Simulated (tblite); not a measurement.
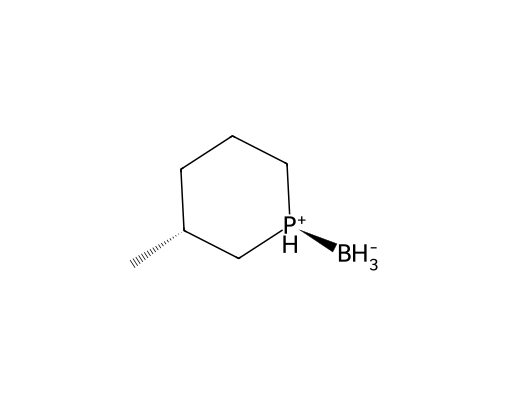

Simulated data, not a measurement (program: tblite).

A structural formula.

> Give its SMILES.

[BH3-][P@@H+]1CCC[C@@H](C)C1

> Give the formula, hydrogens included.

C6H16BP.

> An optimisation with GFN2-xTB gave a structure of which point group?

C1.
